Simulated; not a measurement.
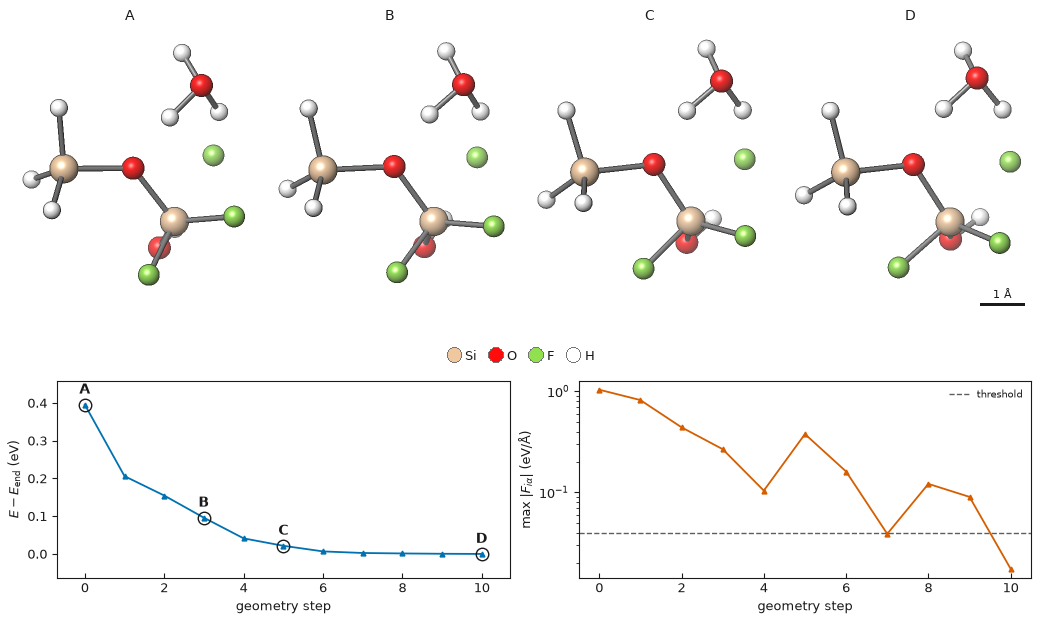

Frames of a constrained relaxation of Si$_{2}$H$_{7}$O$_{3}$F$_{3}$, marked on the history of the run. A ball-and-stick model, seen at a tilt.

The reaction that was planned forms Si1–F8, H7–O10, O2–H9 and breaks Si1–O2, H7–F8, H9–O10 (atoms numbered from 1 in input order).

Method: RKS PBE0-D4/def2-SVP. Set-up: held fixed: the distance between atoms 1 (Si) and 8 (F), the distance between atoms 7 (H) and 10 (O), the distance between atoms 2 (O) and 9 (H), the distance between atoms 1 (Si) and 2 (O), the distance between atoms 7 (H) and 8 (F), the distance between atoms 9 (H) and 10 (O), counting from 1; force threshold 0.04 eV/Å; at most 150 steps.

Q: What happens along the run?

A: The largest move after the best rigid fit is that of an F atom, 0.86 Å. By element the largest moves are F 0.86 Å, H 0.65 Å, O 0.40 Å, Si 0.23 Å. Near-neighbour distances that change, for instance: O–Si 1.635 → 1.714 Å, F–Si 1.615 → 1.653 Å, O–Si 1.604 → 1.639 Å, H–Si 1.453 → 1.483 Å. Among the angles between lasting bonds that change: F–Si–O 131.8° → 122.5°, Si–O–H 118.2° → 109.2°, Si–O–Si 129.2° → 121.2°. Among other motions, groups turn about O–Si by about 40°. After 10 geometry steps the energy has fallen by 0.396 eV. Largest force component left free by the constraints: 1 eV/Å at the start, 0.018 eV/Å at the end. The forces were under the threshold at step 7 (counted from 0), but the run went on from there. From step 0 to 3: an H atom moves most (0.32 Å), energy −0.300 eV. From step 3 to 5: an F atom moves most (0.39 Å), energy −0.074 eV. From step 5 to 10: an H atom moves most (0.26 Å), energy −0.022 eV.

| step | E − E(0), eV | largest force component, eV/Å |
| --- | --- | --- |
| 0 | 0.0000 | 1.0385 |
| 1 | -0.1895 | 0.8201 |
| 2 | -0.2408 | 0.4409 |
| 3 | -0.2996 | 0.2678 |
| 4 | -0.3543 | 0.1042 |
| 5 | -0.3740 | 0.3777 |
| 6 | -0.3889 | 0.1610 |
| 7 | -0.3930 | 0.0389 |
| 8 | -0.3943 | 0.1215 |
| 9 | -0.3951 | 0.0903 |
| 10 | -0.3956 | 0.0175 |

Cost: the PBE0-D4/def2-SVP run behind this (15 atoms in its input) needed 41 s of wall time on one NVIDIA H100 GPU, with 5 threads of AMD EPYC 7R13. Command: `dft run in.yaml --threads 5 --pin off --events-out ev --progress --plain --max-ram 66560MiB --backend cuda --devices 0, --max-vram 37GiB`. The host and GPU were shared with other jobs. The program was a development build.
